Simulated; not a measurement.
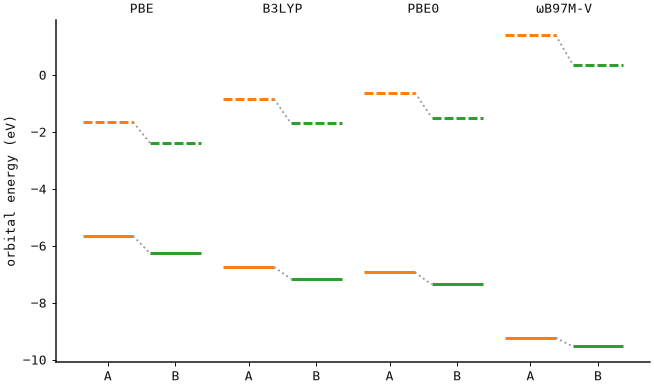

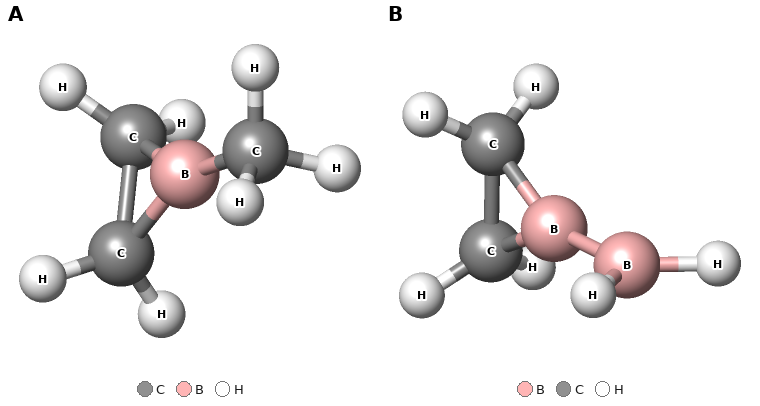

One change: A, C₃H₇B (SMILES CB1CC1), becomes B, C₂H₆B₂ (SMILES BB1CC1). CH₃ on B is replaced by BH₂. HOMO (solid) and LUMO (dashed) computed in def2-TZVPP at PBE0-D4/def2-TZVP geometries, both minima by their frequencies, gas phase. Empty levels above zero depend strongly on the basis.

What does the change do to HOMO and LUMO?

Answer. PBE: the HOMO falls by 0.61 eV, the LUMO falls by 0.74 eV, and the separation goes from 4.00 to 3.87 eV. B3LYP: the HOMO falls by 0.41 eV, the LUMO falls by 0.85 eV, and the separation goes from 5.90 to 5.46 eV. PBE0: the HOMO falls by 0.42 eV, the LUMO falls by 0.87 eV, and the separation goes from 6.31 to 5.86 eV. ωB97M-V: the HOMO falls by 0.31 eV, the LUMO falls by 1.03 eV, and the separation goes from 10.62 to 9.89 eV.

Do the functionals agree on the effect?

Answer. They agree on the direction for both levels; the HOMO shift lies between −0.61 and −0.31 eV and the LUMO shift between −1.03 and −0.74 eV, while the separations themselves differ by up to 6.6 eV between functionals.
